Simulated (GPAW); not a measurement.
# Charge redistribution in KCdF₃

KCdF₃ (space group Pm3̄m, No. 221), a = 4.428 Å. Plotted is the PBE density from GPAW (a 550 eV cutoff and 4 × 4 × 4 k-points) minus the superposed densities of free spherical atoms, in a plane that holds the shortest Cd–F distance. The cell and the atoms were relaxed with PBE first. Red marks more electrons than in the free atoms, blue fewer; grey discs hide the 0.65 Å about each nucleus in or near the plane.

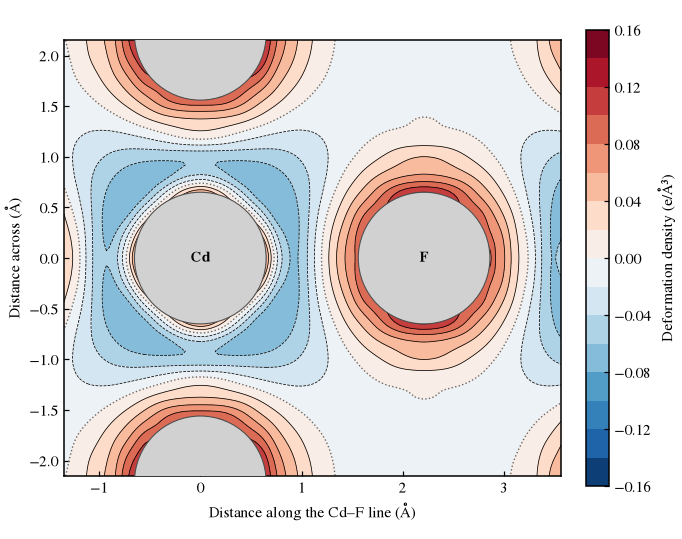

Cd and F are 2.21 Å apart. Halfway between them the deformation density is −0.026 e/Å³. In this plane F sits in a shell of extra electrons and Cd in one of missing electrons. Summed over the region nearest to each atom, the charges are F −0.22 e, K +0.21 e and Cd +0.46 e (positive: electrons lost). Charges counted in this way are much smaller than oxidation numbers. The structure is taken as given: this run doesn't tell whether it is the form that the compound takes at room conditions.

Unless a measurement is named, the values are calculated.

The run (GPAW, SCF and density, PBE, KCdF3, 5 atoms, k-mesh 4×4×4, cutoff 550 eV) took 6 s on 4 MPI ranks of Arm Neoverse V2, shared host.
